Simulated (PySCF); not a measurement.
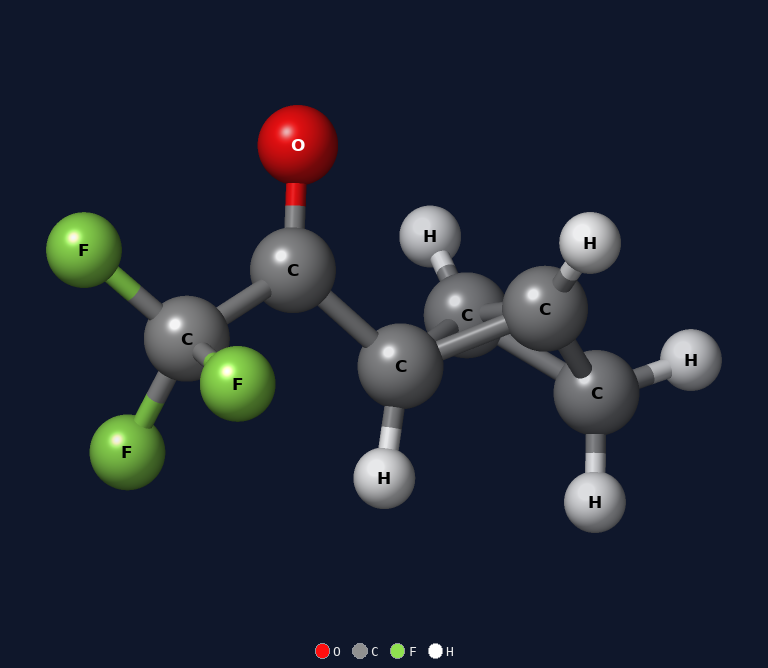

The picture shows a molecular structure as a ball-and-stick model. Every bond is drawn as one stick, whatever its order.

Geometry: a frame of a GFN2-xTB molecular-dynamics simulation, not a minimum.

### Count the atoms of each element.

C₆H₅F₃O, 15 atoms: 6 carbon, 5 hydrogen, 3 fluorine and 1 oxygen.

### Describe its rings.

Independent rings (smallest set): 2 of 3 members.

### What is its SMILES?

O=C([C@H]1[C@@H]2C[C@@H]21)C(F)(F)F

### How many bonds of each kind are drawn?

7 C–C, 5 C–H, 3 C–F, 1 C–O.

### Name some functional groups or characteristic bonds that it holds.

Among them: ketone, C–F bond.

Time and hardware: the PBE0/pcSseg-1 NMR shielding run behind this (15 atoms in its input) took 87 s on one thread (processor not recorded).
